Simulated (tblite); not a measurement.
## Frequency calculation, with input and output: SiH$_{2}$Cl

SiH$_{2}$Cl, multiplicity 2, computed with GFN2-xTB harmonic vibrations, gas phase (tblite 0.8.0).

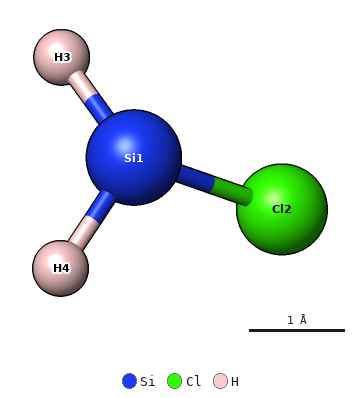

The structure as given in the input (ball-and-stick view, seen at a tilt; atoms are numbered from 1 in the order of the input). Bond lengths as drawn: Cl–Si 2.02 Å and H–Si 1.45 Å.

Input file:
```
{"job": {"kind": "ir", "xc": "GFN2-xTB", "basis": "xTB"}, "charge": 0, "multiplicity": 2}
Si    -0.177977     0.003514     0.335632
Cl     1.792964    -0.069136    -0.109905
H     -0.744878     1.261362    -0.116004
H     -0.849641    -1.186195    -0.155431
```

The first line tells a small driver script what to run in tblite; the rest is the geometry in Å.

Hardware: 1 CPU thread, shared host.

Launched with:
```bash
OMP_NUM_THREADS=1 python <driver script> task.json out
```

The program's output:
```
mode    cm-1     km/mol
  1     504.7     60.76
  2     510.8     34.93
  3     566.8     85.24
  4     722.7    248.79
  5    2335.8    409.75
  6    2338.5     88.79
ZPE 41.745  H(298)-E 53.552  G(298)-E -25.356 kJ/mol  S 264.66 J/(mol K)
```

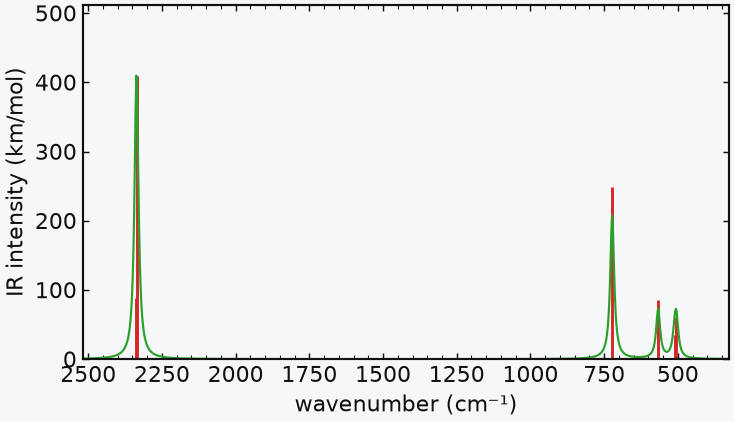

Harmonic infrared spectrum, unscaled: sticks (degenerate modes added up, dark ones marked on the axis) with a Lorentzian envelope of 16 cm⁻¹ full width, scaled to the tallest stick. 6 modes from 505 to 2338 cm⁻¹, none imaginary. The strongest line is at 2336 cm⁻¹ (410 km/mol). All modes, in cm⁻¹ (km/mol): 505 (61), 511 (35), 567 (85), 723 (249), 2336 (410), 2338 (89).

Key numbers:

| quantity | value |
| --- | --- |
| outcome | converged |
| total energy | −198.1716 eV |
| zero-point energy | 9.9770 kcal/mol |
| peak memory | 0.19 GiB |

The GFN2-xTB harmonic vibrations run behind this (4 atoms in its input) took 0.06 s of wall time on one thread of Arm Neoverse V2. The machine was shared with other jobs, which can slow a run.
